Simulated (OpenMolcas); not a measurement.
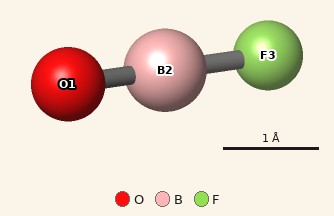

*The structure (ball-and-stick view, seen at a tilt; atoms are numbered from 1 in the order of the input).*

**Run report: BOF, single-point calculation**

The run: single-point calculation of BOF, SMILES O=BF. Method and program: HF/ANO-XS-MB, RHF, DKH2 (OpenMolcas 26.06).

The geometry comes from this level: PBE0-D4/def2-TZVP.

## Input
```
* BFO Hartree-Fock
>>> EXPORT MOLCAS_PRINT=2

&GATEWAY
  Coord
  3
  angstrom
  O        0.983100      -0.565100       0.479900
  B        0.020300      -0.011600       0.009900
  F       -1.003400       0.576800      -0.489800
  Basis=ANO-XS-MB
  Group=NoSym

&SEWARD
  Relativistic=R02E00

&SCF
  PrOrbitals=0
```

Run on 1 thread of Arm Neoverse V1, 24 GiB of memory available, shared host.

Launched with:
```bash
export MOLCAS_MEM=1860
pymolcas step1.input > step1.log
```

## Output
```
--- Start Module: gateway ---

                                              &GATEWAY

                       available to each process: 1.9 GB of memory, 1 thread

++    Symmetry information:
      ---------------------

                    Character Table for C1

                             E
                    a        1  x, y, xy, Rz, z, xz, Ry, yz, Rx, I
--

++    Basis set information:
      ----------------------

      Basis set label: O.ANO-XS...2S1P.

      Electronic valence basis set:
      ------------------
      Associated Effective Charge   8.000000 au
      Associated Actual Charge      8.000000 au
      Nuclear Model: Finite nucleus - Gaussian distribution
        Gaussian exponent, Xi/bohr**(-2):  5.86314E+08

      Shell  nPrim  nBasis  Cartesian Spherical Contaminant
         s       8       2        X
         p       4       1        X

      Basis set label: B.ANO-XS...2S1P.

      Electronic valence basis set:
      ------------------
      Associated Effective Charge   5.000000 au
      Associated Actual Charge      5.000000 au
      Nuclear Model: Finite nucleus - Gaussian distribution
        Gaussian exponent, Xi/bohr**(-2):  7.11787E+08

      Shell  nPrim  nBasis  Cartesian Spherical Contaminant
         s       8       2        X
         p       4       1        X

      Basis set label: F.ANO-XS...2S1P.

      Electronic valence basis set:
      ------------------
      Associated Effective Charge   9.000000 au
      Associated Actual Charge      9.000000 au
      Nuclear Model: Finite nucleus - Gaussian distribution
        Gaussian exponent, Xi/bohr**(-2):  5.35469E+08

      Shell  nPrim  nBasis  Cartesian Spherical Contaminant
         s       8       2        X
         p       4       1        X
--

++    Molecular structure info:
      -------------------------

                    ************************************************
                    **** Cartesian Coordinates / bohr, angstrom ****
                    ************************************************

     Center  Label                x              y              z                     x              y              z
        1      O1               1.857790      -1.067884       0.906880              0.983100      -0.565100       0.479900
        2      B2               0.038361      -0.021921       0.018708              0.020300      -0.011600       0.009900
        3      F3              -1.896151       1.089994      -0.925588             -1.003400       0.576800      -0.489800

                    ***************************************
                    *    InterNuclear Distances / bohr    *
                    ***************************************

               1 O1            2 B2            3 F3
    1 O1       0.000000
    2 B2       2.278861        0.000000
    3 F3       4.701749        2.422889        0.000000

                    *******************************************
                    *    InterNuclear Distances / angstrom    *
                    *******************************************

               1 O1            2 B2            3 F3
    1 O1       0.000000
    2 B2       1.205921        0.000000
    3 F3       2.488059        1.282137        0.000000

                    **************************************
                    *    Valence Bond Angles / degree    *
                    **************************************
                          Atom centers                 Phi
                      1 O1       2 B2       3 F3       180.00
--

            Nuclear Potential Energy             51.43895012 au

--- Stop Module: gateway /rc=_RC_ALL_IS_WELL_ ---

--- Start Module: seward ---

                                              &SEWARD

                       available to each process: 1.9 GB of memory, 1 thread

               SEWARD will generate:
                  Multipole Moment integrals up to order  2
                  Kinetic Energy integrals
                  Nuclear Attraction integrals (finite nuclei - Gaussian type)
                  One-Electron Hamiltonian integrals
                  Velocity integrals
                  Relativistic Douglas-Kroll-Hess integrals:
                    - Parametrization         : EXP
                    - DKH order of Hamiltonian: 2
                    - DKH order of Properties : 0
                         - multipole moment operators
                         - electric potential operators
                         - contact operators
                  Orbital angular momentum around ( -0.1280   0.0736  -0.0625 )
                  Velocity quadrupole around ( -0.1280   0.0736  -0.0625 )
                  Two-Electron Repulsion integrals

                   Integrals are discarded if absolute value <: 1.00E-14
                   Integral cutoff threshold is set to       <: 1.00E-16

            Nuclear Potential Energy             51.43895012 au

      Basis set specifications :
      Symmetry species         a
      Basis functions           15

--- Stop Module: seward /rc=_RC_ALL_IS_WELL_ ---

--- Start Module: scf ---

                                                &SCF

                       available to each process: 1.9 GB of memory, 1 thread

++    Input section:
      --------------

      Header of the integral files:

      Cartesian coordinates in angstrom:
      -----------------------------------------------------
      No.  Label        X            Y            Z
      -----------------------------------------------------
       1   O1         0.98310000  -0.56510000   0.47990000
       2   B2         0.02030000  -0.01160000   0.00990000
       3   F3        -1.00340000   0.57680000  -0.48980000
      -----------------------------------------------------
      Nuclear repulsion energy =   51.43895012
--

++    Orbital specifications:
      -----------------------

      Symmetry species               1
                                     a
      Frozen orbitals                0
      Occupied orbitals             11
      Secondary orbitals             4
      Deleted orbitals               0
      Total number of orbitals      15
      Number of basis functions     15
--

      Molecular charge                           0.000

++    Optimization specifications:
      ----------------------------

      SCF Algorithm: Conventional
      Minimized density differences are used
      Number of density matrices in core                 5
      Maximum number of NDDO SCF iterations            400
      Maximum number of HF SCF iterations              400
      Threshold for SCF energy change             1.00E-09
      Threshold for density matrix                1.00E-04
      Threshold for Fock matrix                   1.50E-04
      Threshold for linear dependence             1.00E-09
      Threshold at which DIIS is turned on        1.50E-01
      Maximum depth in the DIIS procedure                5
      Maximum depth in the BFGS Hessian update          30
      Threshold at which QNR/C2DIIS is turned on  7.50E-02
      Threshold for Norm(delta) (QNR/C2DIIS)      1.00E-03
      All orbitals punched on: SCFORB
--

      Input vectors read from INPORB
      Orbital file label: *Guess orbitals

++ Convergence information
                                   SCF        iterations: Energy and convergence statistics

Iter     Tot. SCF        One-elec.       Two-elec.     Energy      Max Dij or  Max Fij      DNorm      TNorm      AccCon     Time
         Energy          Energy          Energy        Change      Delta Norm                                                in Sec.
   1  -198.876203612  -374.691766058   124.376612329   0.00E+00    2.27E-01*   1.18E-01*    6.39E+00   4.39E+01   None         0.
   2  -198.950286753  -374.577135987   124.187899116  -7.41E-02*   8.17E-02*   4.89E-02*    1.14E+00   4.39E+01   EDIIS        0.
   3  -198.957976911  -374.985476441   124.588549413  -7.69E-03*   2.94E-02*   1.73E-02*    4.24E-01   4.39E+01   c2DIIS       0.
   4  -198.960182735  -374.842115206   124.442982353  -2.21E-03*   9.80E-03*   5.66E-03*    4.69E-02   4.39E+01   QNRc2DIIS    0.
   5  -198.960321252  -374.890433240   124.491161870  -1.39E-04*   4.14E-03*   3.03E-03*    9.85E-03   4.39E+01   QNRc2DIIS    0.
   6  -198.960365001  -374.877303065   124.477987947  -4.37E-05*   1.81E-03*   5.07E-04*    1.52E-03   4.39E+01   QNRc2DIIS    0.
   7  -198.960368913  -374.874685191   124.475366160  -3.91E-06*   3.05E-04    1.86E-04*    3.10E-04   4.39E+01   QNRc2DIIS    0.
   8  -198.960369046  -374.874278052   124.474958889  -1.32E-07*   2.62E-05    1.04E-05     1.78E-04   4.39E+01   QNRc2DIIS    0.
   9  -198.960369046  -374.874230136   124.474910972  -8.10E-10    1.62E-06    1.40E-06     3.21E-05   4.39E+01   QNRc2DIIS    0.

       Convergence after   9 Iterations
--

 *****************************************************************************************************************************
 *                                             SCF/KS-DFT Program, Final results                                             *
 *                                                       Final Results                                                       *
 *****************************************************************************************************************************

::    Total SCF energy                               -198.9603690464
      One-electron energy                            -374.8742301358
      Two-electron energy                             124.4749109720
      Nuclear repulsion energy                         51.4389501175
      Kinetic energy (interpolated)                   198.8209880499
      Virial theorem                                    1.0007010376
      Total spin, S(S+1)                                0.0000000000
      Total spin, S                                     0.0000000000
      Max non-diagonal density matrix element           0.0000014484
      Max non-diagonal Fock matrix element              0.0000003401

      No orbitals printed

++    Molecular charges:
      ------------------

      Mulliken charges per centre
      ---------------------------

                O1      B2      F3
      Total    8.7847  3.6689  9.5464

      N-E     -0.7847  1.3311 -0.5464

      Total electronic charge=   22.000000

      Total            charge=   -0.000000
--

++    Static properties:
      ------------------

      LoProp Charges per center

                   O1       B2       F3
      Nuclear      8.0000   5.0000   9.0000
      Electronic  -8.4794  -4.2215  -9.2992

      Total       -0.4794   0.7785  -0.2992
--

++    Natural Bond Order analysis
      ---------------------------
      Based on LoProp computed density
      -------------------------------------------------------------------------------------
      Atom A       Atom B       Bond Order
      -------------------------------------------------------------------------------------
      NBO located      0.999 non-bonded electrons on atom O1
      NBO located      0.983 non-bonded electrons on atom B2
      NBO located      1.000 non-bonded electrons on atom F3
      NBO located      1.001 non-bonded electrons on atom F3
      NBO located      1.016 non-bonded electrons on atom F3
      The remaining    6.751 electrons are to be considered as diffuse
--

++    Molecular properties:
      ---------------------

      Charge (e):
                      =   -0.0000
      Dipole Moment (debye):
      Origin of the operator (angstrom)=   -0.0677    0.0390   -0.0331
                   X= -1.6508E+00               Y=  9.4924E-01               Z= -8.0591E-01           Total=  2.0678E+00
      Quadrupole Moment (debye*angstrom):
      Origin of the operator (angstrom)=   -0.0677    0.0390   -0.0331
                  XX= -2.1612E+01              XY=  3.4091E+00              XZ= -2.8950E+00              YY= -1.7641E+01
                  YZ=  1.6641E+00              ZZ= -1.7094E+01
      In traceless form (debye*angstrom)
                  XX= -4.2443E+00              XY=  5.1137E+00              XZ= -4.3425E+00              YY=  1.7123E+00
                  YZ=  2.4962E+00              ZZ=  2.5320E+00
--

--- Stop Module: scf /rc=_RC_ALL_IS_WELL_ ---

.##################.
.# Happy landing! #.
.##################.

    Timing: Wall=1.44 User=1.12 System=0.32
```

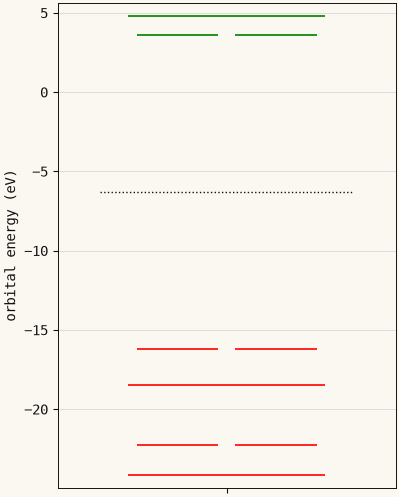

*Orbital energies near the frontier; the dotted line parts filled from empty levels, and levels within 0.02 eV of each other stand side by side.*

Highest filled −16.22 eV, lowest empty 3.57 eV, 19.79 eV apart.

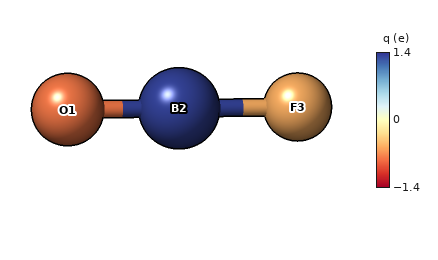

*Mulliken charges, as the colour of each atom (ball-and-stick view, seen at a tilt; atoms are numbered from 1 in the order of the input).*

By element: O −0.78, B +1.33 and F −0.55 e.

## Key numbers

```csv
quantity,value
outcome,converged
total energy,−198.960369 hartree
basis functions,15
HOMO,−16.22 eV
LUMO,3.57 eV
dipole moment,2.07 debye
wall time,1.7 s
peak memory,0.37 GiB
```
